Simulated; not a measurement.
# Layer-resolved density of states of 2H-WS₂ bilayer, 2H (AA')

The density of states of 2H-WS₂ bilayer, 2H (AA'), projected onto the atoms of each layer (r²SCAN-D4, 18 × 18 k-points in the plane). Symbols along the top name the layers, the dashed line is the valence edge. The brightest or darkest 1 % of values share one colour.

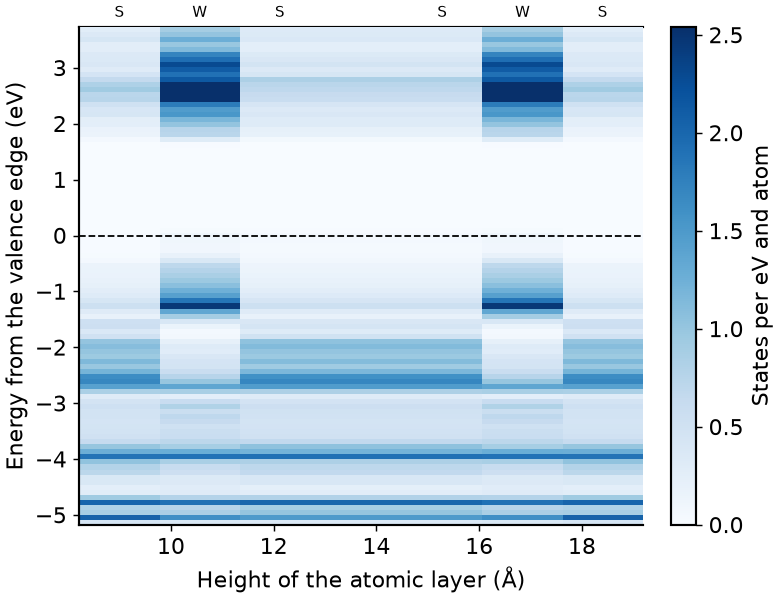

On this mesh of k-points the gap is 1.54 eV, and no layer has states in it. In the top 1 eV of the valence band the W layers at 10.6 and 16.8 Å have the most states per atom (0.55 per eV), in the lowest 1 eV of the conduction band the W layers at 10.6 and 16.8 Å (1.17). Only some of the empty bands were computed, so the map stops below the last of them and may lack states near its top. Spin–orbit coupling is left out.

Measured cost: 42 s on 4 threads of Arm Neoverse V1, shared host (SCF, bands and DOS, r2SCAN-D4, WS2, 6 atoms, k-mesh 18×18×1, cutoff 500 eV).
